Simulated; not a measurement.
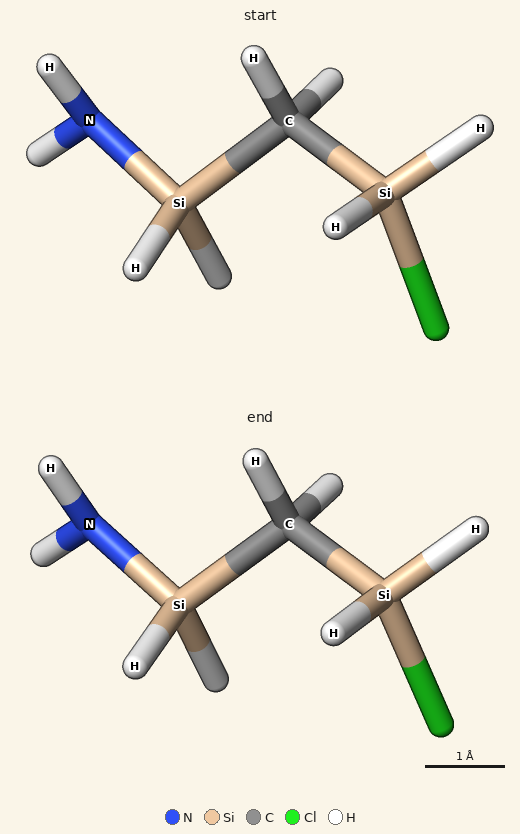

The structure of CH8ClNSi2 before (top) and after (bottom) a relaxation, at one scale.

A stick model, seen at a tilt.

The start comes from PBE-D4/def2-SVP.

Level of theory: RKS PBE0-D4/def2-TZVP. Set-up: force threshold 0.005 eV/Å; at most 150 steps.

Question: What changed between the two?

Answer: The atom that moves furthest after the best rigid fit is the Cl atom (0.097 Å). By element the largest moves are Cl 0.097 Å, H 0.091 Å, N 0.052 Å, Si 0.028 Å, C 0.021 Å. Among the contacts that change: N–Si 1.751 → 1.721 Å, Cl–Si 2.093 → 2.063 Å, C–Si 1.896 → 1.873 Å, C–Si 1.877 → 1.855 Å. Bond angles that change, for instance: Si–N–H 118.3° → 120.7°, Si–N–H 116.8° → 119.0°. After 7 accepted moves (8 points after the start) the energy has fallen by 0.063 eV. Largest force component: 0.56 eV/Å at the start, 0.002 eV/Å at the end. The line search rejected the trial step at point 3 of the run, counted from 0.

Run time: the PBE0-D4/def2-TZVP relaxation behind this (13 atoms in its input) took 46 s of wall time on 4 threads of Arm Neoverse V1. Launch command: `dft run in.yaml --threads 4 --pin off --events-out ev --progress --plain --max-ram 10444MiB`. The host was shared, so the time is rough. The program was a development build.
